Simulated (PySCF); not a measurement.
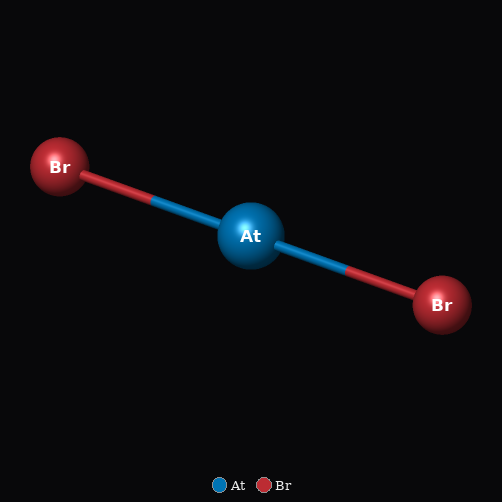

The species has charge −1 and is a spin singlet. Sticks follow a distance rule. Harmonic vibrations computed with RKS-based B3LYP, At def2-SVPD with ECP60, Br def2-SVPD; scalar-relativistic core potentials; density fitting (PySCF 2.14.0) at a stationary point of the same level.

**Is this a minimum or a saddle point?**

A minimum: no imaginary frequency, and the lowest mode lies at 58 cm⁻¹.

**List the wavenumbers.**

4 modes: 58, 58, 145, 154 cm⁻¹.

Time and hardware: the PySCF run behind this (3 atoms in its input) needed 18 s (wall time) on 4 threads (processor not recorded).
